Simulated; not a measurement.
**Geometry relaxation of GeH$_{3}$ClO$_{2}$ (part 2 of 2)**

GeH$_{3}$ClO$_{2}$; RHF/def2-SVP. It belongs to a series of runs on one base structure; here: end point B relaxed.

Geometry of the input (Å):
```
Ge -1.0667  0.3214  0.4249
H  1.3086  -0.7814  1.3041
O  1.8218  -0.0356  0.9541
H  2.0112  -0.2953  0.0598
Cl -0.6023  1.5556  -1.3278
O  -0.6660  -1.2400  -0.3168
H  -0.9297  -2.0196  0.1509
```

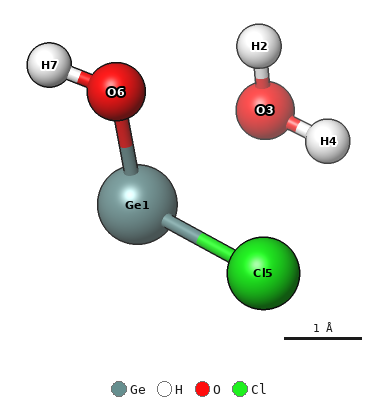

Figure 1. The geometry at step 12 of the log (ball-and-stick view, seen at a tilt; atoms are numbered from 1 in the order of the input).

Trajectory as extended XYZ, continued:
```
7
Properties=species:S:1:pos:R:3:forces:R:3 step=6 energy=-73086.58834
Ge   -0.9316    0.2765    0.4753    0.0748  -0.0924   0.1428
H     1.7157   -0.8866    1.2385   -0.2662   0.2748   0.0405
O     1.4741   -0.0177    0.9280    0.6153  -0.3100  -0.5685
H     1.9490    0.0568    0.0952   -0.4579   0.2016   0.4825
Cl   -0.3620    1.4325   -1.3269    0.1594   0.1516  -0.0917
O    -0.7529   -1.3143   -0.2946   -0.6098  -0.9784   0.4048
H    -1.2154   -2.0422    0.1337    0.4844   0.7527  -0.4103
7
Properties=species:S:1:pos:R:3:forces:R:3 step=7 energy=-73086.61605
Ge   -0.9277    0.2691    0.4730    0.0363  -0.1097   0.1858
H     1.7028   -0.9091    1.1701   -0.1347  -0.0142   0.0938
O     1.4803   -0.0159    0.9415    0.2752  -0.0315  -0.3991
H     1.9513    0.1366    0.1239   -0.2703   0.1549   0.2464
Cl   -0.3146    1.4061   -1.3250    0.1582   0.1625  -0.1418
O    -0.7780   -1.3312   -0.2853   -0.4153  -0.7295   0.3123
H    -1.2371   -2.0504    0.1510    0.3506   0.5675  -0.2975
7
Properties=species:S:1:pos:R:3:forces:R:3 step=8 energy=-73086.65964
Ge   -0.8755    0.2559    0.4818   -0.0431  -0.0902  -0.1186
H     1.6313   -0.9638    0.9916   -0.0101   0.0049  -0.0398
O     1.4406   -0.0348    0.9507    0.0117  -0.0402  -0.0698
H     1.9340    0.3003    0.2099   -0.0634   0.0507   0.0174
Cl   -0.2090    1.3816   -1.3450    0.0519  -0.0590   0.1001
O    -0.8110   -1.3698   -0.2621    0.0963   0.0804   0.1127
H    -1.2336   -2.0642    0.2222   -0.0433   0.0534  -0.0020
7
Properties=species:S:1:pos:R:3:forces:R:3 step=9 energy=-73086.65026 accepted=F
Ge   -0.8629    0.2394    0.4808    0.0683   0.2058   0.0093
H     1.5815   -1.0053    0.8074   -0.1774   1.5665   0.0284
O     1.4086   -0.0538    0.9556    0.6609  -0.7471  -0.8659
H     1.8909    0.4493    0.2760   -0.5626  -0.8094   0.8093
Cl   -0.0963    1.3381   -1.3393   -0.0237  -0.0646   0.0627
O    -0.7528   -1.4079   -0.1849   -0.0689  -0.2952   0.0716
H    -1.2922   -2.0547    0.2535    0.1034   0.1440  -0.1154
7
Properties=species:S:1:pos:R:3:forces:R:3 step=10 energy=-73086.67891
Ge   -0.8596    0.2496    0.4856   -0.0381  -0.0708  -0.0751
H     1.5994   -0.9749    0.9000   -0.0242   0.1214  -0.0587
O     1.4209   -0.0415    0.9526    0.0514  -0.0930  -0.0842
H     1.9037    0.3629    0.2379   -0.0681  -0.0216   0.0762
Cl   -0.1517    1.3601   -1.3387    0.0338  -0.0463   0.0567
O    -0.7712   -1.3925   -0.2222    0.0681   0.0743   0.0950
H    -1.2646   -2.0586    0.2340   -0.0231   0.0360  -0.0100
7
Properties=species:S:1:pos:R:3:forces:R:3 step=11 energy=-73086.69075
Ge   -0.8581    0.2473    0.4887    0.0606  -0.0121  -0.0238
H     1.5668   -0.9835    0.8083   -0.0861   0.4229  -0.0130
O     1.4047   -0.0508    0.9527    0.1229  -0.2979  -0.1219
H     1.8789    0.4141    0.2680   -0.0787  -0.0960   0.1288
Cl   -0.1032    1.3340   -1.3324    0.0033   0.0049  -0.0060
O    -0.7211   -1.4085   -0.1735   -0.1606  -0.1652   0.1529
H    -1.2912   -2.0475    0.2374    0.1386   0.1433  -0.1170
7
Properties=species:S:1:pos:R:3:forces:R:3 step=12 energy=-73086.68612 accepted=F
Ge   -0.8234    0.2351    0.4795   -0.1386   0.0300   0.1288
H     1.5420   -0.9780    0.6660   -0.0904   0.8649   0.2330
O     1.3970   -0.0696    0.9670    0.3407  -0.4619  -0.7066
H     1.8756    0.5015    0.3577   -0.2562  -0.4486   0.4088
Cl   -0.0576    1.3084   -1.3493    0.0336  -0.0601  -0.0372
O    -0.7206   -1.4450   -0.1336    0.0353   0.0283   0.0171
H    -1.3361   -2.0472    0.2619    0.0755   0.0475  -0.0438
7
Properties=species:S:1:pos:R:3:forces:R:3 step=13 energy=-73086.69844
Ge   -0.8440    0.2501    0.4965    0.0426   0.0020  -0.0749
H     1.5361   -0.9805    0.7429   -0.0478   0.2022  -0.0085
O     1.3937   -0.0606    0.9542    0.0717  -0.1350  -0.0607
H     1.8805    0.4411    0.3074   -0.0362  -0.0475   0.0670
Cl   -0.0877    1.3167   -1.3437   -0.0139  -0.0079   0.0377
O    -0.7058   -1.4148   -0.1473   -0.0676  -0.0683   0.0787
H    -1.2959   -2.0470    0.2393    0.0511   0.0545  -0.0393
7
Properties=species:S:1:pos:R:3:forces:R:3 step=14 energy=-73086.70222
Ge   -0.8521    0.2528    0.4830    0.0547   0.0558  -0.0280
H     1.5230   -0.9767    0.6772   -0.0225   0.1152  -0.0020
O     1.3985   -0.0752    0.9609    0.0115  -0.0450  -0.0773
H     1.9111    0.4653    0.3682   -0.0460  -0.0529   0.0561
Cl   -0.0923    1.3078   -1.3622   -0.0088  -0.0473   0.0590
O    -0.7110   -1.4198   -0.1341   -0.0104  -0.0496  -0.0011
H    -1.3003   -2.0491    0.2561    0.0215   0.0236  -0.0068
7
Properties=species:S:1:pos:R:3:forces:R:3 step=15 energy=-73086.70283
Ge   -0.8371    0.2549    0.4829   -0.0402   0.0469   0.0349
H     1.4896   -0.9628    0.5737   -0.0024   0.3514   0.1386
O     1.3848   -0.0922    0.9614    0.1667  -0.1467  -0.3205
H     1.9170    0.5050    0.4379   -0.1688  -0.2364   0.1685
Cl   -0.0638    1.2779   -1.3692   -0.0002  -0.0065  -0.0070
O    -0.7145   -1.4262   -0.1195    0.0616  -0.0029  -0.0375
H    -1.2991   -2.0514    0.2819   -0.0166  -0.0057   0.0231
7
Properties=species:S:1:pos:R:3:forces:R:3 step=16 energy=-73086.70541
Ge   -0.8437    0.2594    0.4800    0.0143   0.0056   0.0113
H     1.4964   -0.9644    0.5808   -0.0190   0.0288   0.0112
O     1.3806   -0.0974    0.9579    0.0296   0.0237  -0.0373
H     1.9119    0.4945    0.4365   -0.0119  -0.0317   0.0300
Cl   -0.0688    1.2833   -1.3712   -0.0036  -0.0078   0.0045
O    -0.7068   -1.4227   -0.1179   -0.0062  -0.0188  -0.0248
H    -1.2927   -2.0477    0.2830   -0.0031   0.0003   0.0051
7
Properties=species:S:1:pos:R:3:forces:R:3 step=17 energy=-73086.70551
Ge   -0.8401    0.2576    0.4827   -0.0166   0.0122  -0.0161
H     1.4932   -0.9606    0.5840    0.0089  -0.0509  -0.0183
O     1.3835   -0.0935    0.9592   -0.0262   0.0116   0.0222
H     1.9200    0.4925    0.4387    0.0183   0.0248  -0.0130
Cl   -0.0738    1.2801   -1.3725   -0.0014  -0.0023   0.0132
O    -0.7138   -1.4222   -0.1263    0.0139  -0.0015   0.0096
H    -1.2921   -2.0488    0.2833    0.0031   0.0061   0.0023
7
Properties=species:S:1:pos:R:3:forces:R:3 step=18 energy=-73086.70569
Ge   -0.8434    0.2596    0.4804    0.0036   0.0029  -0.0083
H     1.4906   -0.9621    0.5786   -0.0037  -0.0009  -0.0002
O     1.3807   -0.0957    0.9577    0.0067   0.0019  -0.0047
H     1.9208    0.4925    0.4424   -0.0039  -0.0017   0.0065
Cl   -0.0725    1.2812   -1.3727   -0.0046  -0.0015   0.0054
O    -0.7108   -1.4217   -0.1234    0.0038  -0.0031  -0.0017
H    -1.2885   -2.0487    0.2861   -0.0020   0.0024   0.0030
```

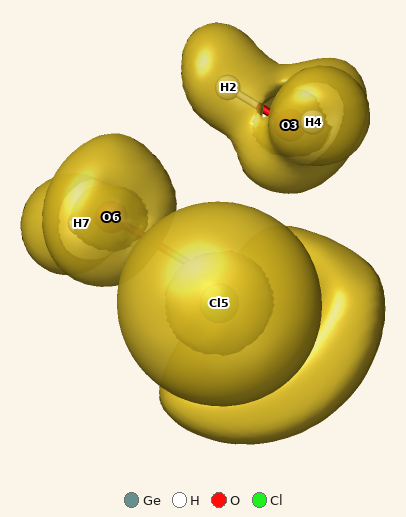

Figure 2. Isosurface of the electron localisation function at 0.75 (yellow), seen at an oblique angle. Only the valence region is drawn (cores and ρ < 0.01 e/Å³ removed). Values along some short contacts: Ge1···O3 (2.30 Å): the ELF is only about 0.20 between them. Ge–O (1.79 Å): the ELF peaks at about 0.85 in the valence shell of O, 0.6 Å from its nucleus, and is about 0.35 at the midpoint.

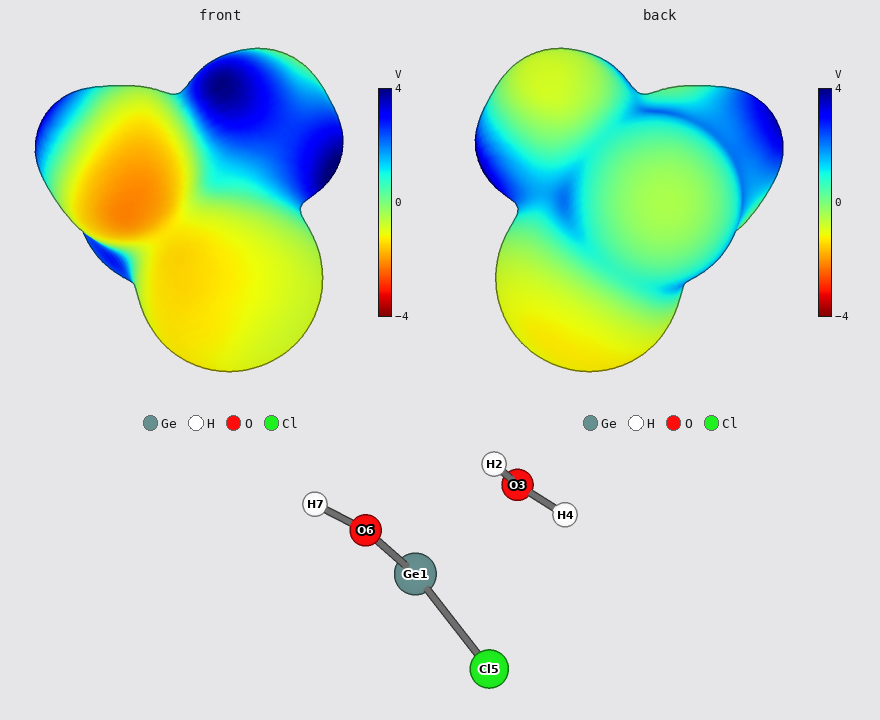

Figure 3. The electrostatic potential painted on the density surface at 0.004 e/bohr³, seen face on and from behind; red is negative and blue positive. The bare structure is drawn below in the same view.

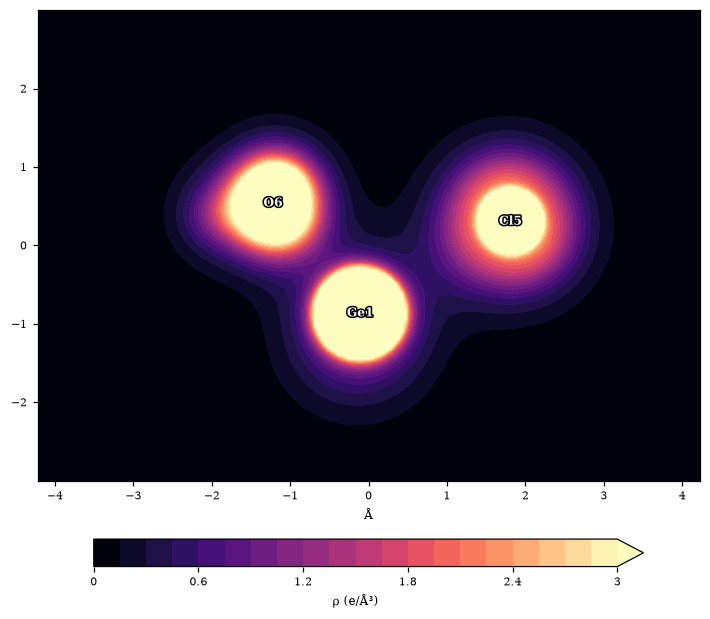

Figure 4. Electron density on the plane of atoms Cl5, Ge1 and O6. Ge–O (1.79 Å): ρ at the midpoint is about 0.92 e/Å³. Ge–Cl (2.25 Å): ρ is about 0.6 e/Å³ halfway, with its minimum of 0.54 e/Å³ about 1.0 Å from Ge.

The run behind this (7 atoms in its input) took 42 s on one thread of Arm Neoverse V2, with a peak memory of 0.19 GiB. Launch command: `dft run input.yaml --threads 1 --pin off --max-ram 2048MiB --backend cpu --events-out ev --progress --plain --runs-dir out`. The host was shared, so the time is rough. The program was a development build.
